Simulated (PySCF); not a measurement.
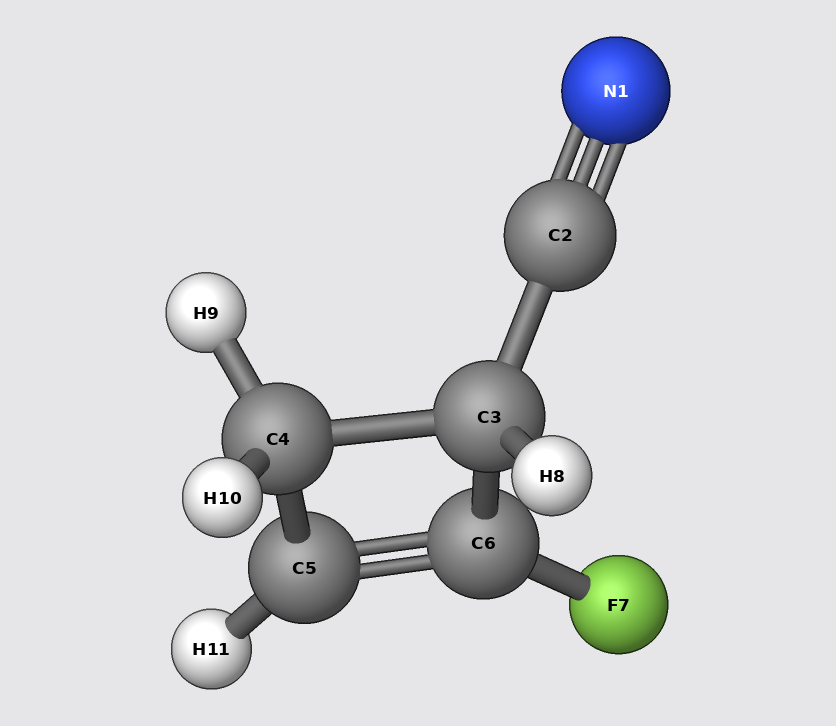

The questions are on ESP-fitted charges. The geometry was computed by an optimisation with PBE0-D3(BJ)/def2-SVP. No frequency run is at hand to confirm it as a minimum. Level of theory: PBE0/pcSseg-1 in acetone (IEF-PCM) (PySCF 2.14.0).

### Which atom carries the highest charge (most positive or least negative)?

C2 (0.45 e).

### And the lowest?

N1 (−0.55 e).

List the ESP-fitted charges.

```
atom  value (e)
  N1      −0.55
  C2       0.45
  C3      −0.23
  C4      −0.07
  C5      −0.31
  C6       0.28
  F7      −0.16
  H8       0.18
  H9       0.11
 H10       0.10
 H11       0.20
```

Time and hardware: the PBE0/pcSseg-1 NMR shielding run behind this (11 atoms in its input) took 19 s (wall time) on one thread (processor not recorded).
